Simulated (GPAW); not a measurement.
# Property calculation of CH$_{5}$AlN

The run: property calculation of CH$_{5}$AlN, multiplicity 2. Method and program: PBE/plane waves, UKS, scalar-relativistic datasets (GPAW 26.7.0).

The geometry comes from this level: PBE0-D4/def2-TZVP.

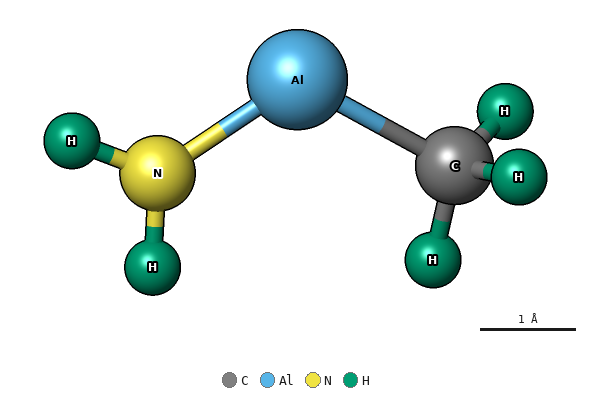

*The input geometry (ball-and-stick view, seen at a tilt). Sticks mark near contacts.*

## Input file (run_sp.py)
```python
import numpy as np
from ase import Atoms
from ase.units import Debye
from gpaw import GPAW, PW

# Set up the molecule
molecule = Atoms('CAlNHHHHH',
    positions=[[ -0.838500,   1.003300,  -0.504200],
               [  0.721600,   0.482700,   0.579600],
               [  1.126400,  -1.246200,   0.664500],
               [ -1.441400,   0.124400,  -0.753500],
               [ -0.514500,   1.471900,  -1.438600],
               [ -1.474000,   1.723500,   0.016800],
               [  1.903200,  -1.635200,   1.173800],
               [  0.609200,  -1.981600,   0.205600]])
molecule.center(vacuum=4.5)
molecule.set_initial_magnetic_moments([0.333333, 0.333333, 0.333333, 0.0, 0.0, 0.0, 0.0, 0.0])

# Calculator
calc = GPAW(mode={'name': 'pw', 'ecut': 450},
            nbands=7,
            occupations={'name': 'fermi-dirac', 'width': 0.02, 'fixmagmom': True},
            maxiter=59,
            symmetry='off',
            xc='PBE',
            txt='-')
molecule.calc = calc

energy = molecule.get_potential_energy()
print(f'Energy                  {energy:.5f} eV')
forces = molecule.get_forces()
print('Forces (eV/Ang)')
for symbol, f in zip(molecule.symbols, forces):
    print(f'{symbol:2} {f[0]:9.4f} {f[1]:9.4f} {f[2]:9.4f}')
dipole = molecule.get_dipole_moment() / Debye
print(f'Dipole = {np.linalg.norm(dipole):.3f} D')
```

Run on 1 thread of Arm Neoverse V2, 24 GiB of memory available, shared host.

Launch command:
```bash
python3 -u run_sp.py | tee run_sp.out
```

## What the program printed
```
__  _  _
 | _ |_)|_||  |
 |__||  | ||/\| - 26.7.0

units:  Angstrom and eV
cores:  1
OpenMP: False

Versions:
  Python: 3.12.14
  ASE:    3.29.0
  Numpy:  2.5.5
  Scipy:  1.18.1
  Libxc:  7.0.0

        _gpaw.cpython-312-aarch64-linux-gnu.so

Input parameters:
  mode=PW(ecut=450),
  maxiter=59,
  nbands=7,
  occupations=Occupations(name='fermi-dirac', width=0.02, fixmagmom=True),
  symmetry=Symmetry(point_group=False, time_reversal=False),
  xc=XC(name='PBE')
ValueError: Too few bands!  Electrons: 17.0, bands: 7
```

## What the run reported

- outcome: refused by the program

Some settings of this run were drawn to be unusual or wrong (nbands set to 7). The program refused the input.

Timing: the GPAW run behind this (8 atoms in its input) lasted 0.62 s of wall time on one thread of Arm Neoverse V2. The machine was shared with other jobs.
